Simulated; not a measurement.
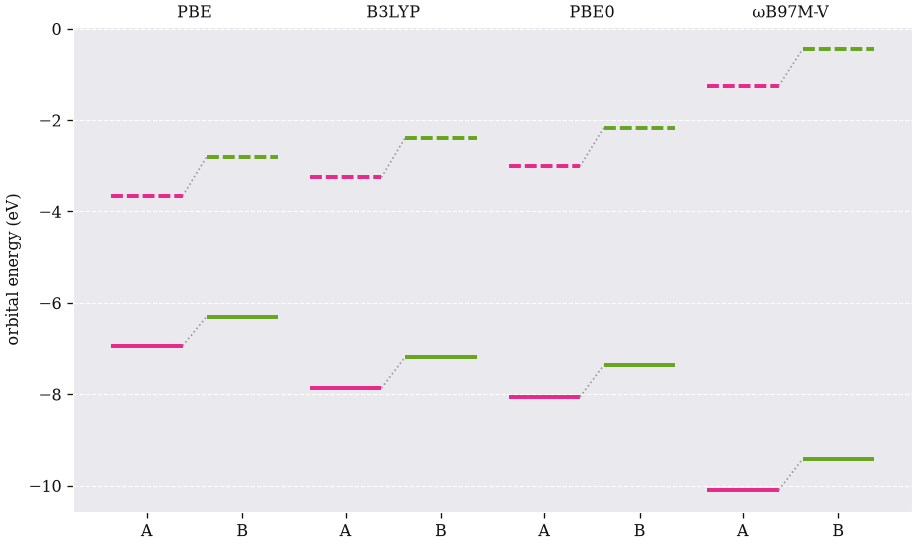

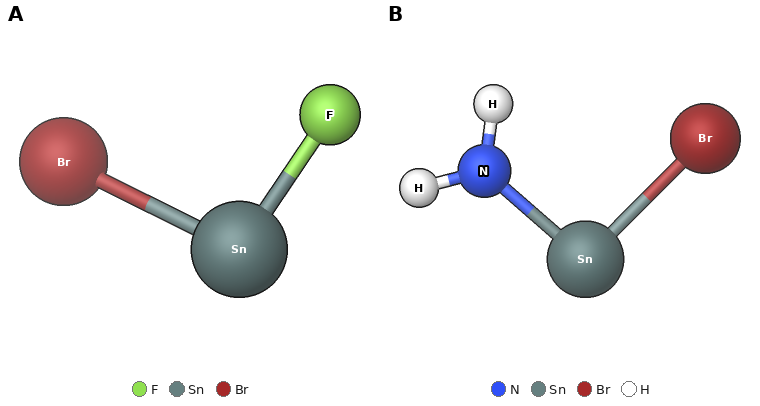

One change: A, SnBrF (SMILES [F][Sn][Br]), becomes B, SnNH₂Br (SMILES [NH2][Sn][Br]). F on Sn is replaced by NH₂. HOMO (solid) and LUMO (dashed) computed in def2-TZVPP at PBE0-D4/def2-TZVP geometries, both minima by their frequencies, gas phase.

**What does the change do to HOMO and LUMO?**

PBE: the HOMO rises by 0.64 eV, the LUMO rises by 0.85 eV, and the separation goes from 3.28 to 3.49 eV. B3LYP: the HOMO rises by 0.68 eV, the LUMO rises by 0.87 eV, and the separation goes from 4.61 to 4.80 eV. PBE0: the HOMO rises by 0.69 eV, the LUMO rises by 0.85 eV, and the separation goes from 5.05 to 5.20 eV. ωB97M-V: the HOMO rises by 0.68 eV, the LUMO rises by 0.80 eV, and the separation goes from 8.85 to 8.97 eV.

**Do the functionals agree on the effect?**

They agree on the direction for both levels; the HOMO shift lies between 0.64 and 0.69 eV and the LUMO shift between 0.80 and 0.87 eV, while the separations themselves differ by up to 5.6 eV between functionals.

Known limits of this run: core potentials past krypton; spin-orbit coupling is left out, and with Sn it can shift these values.
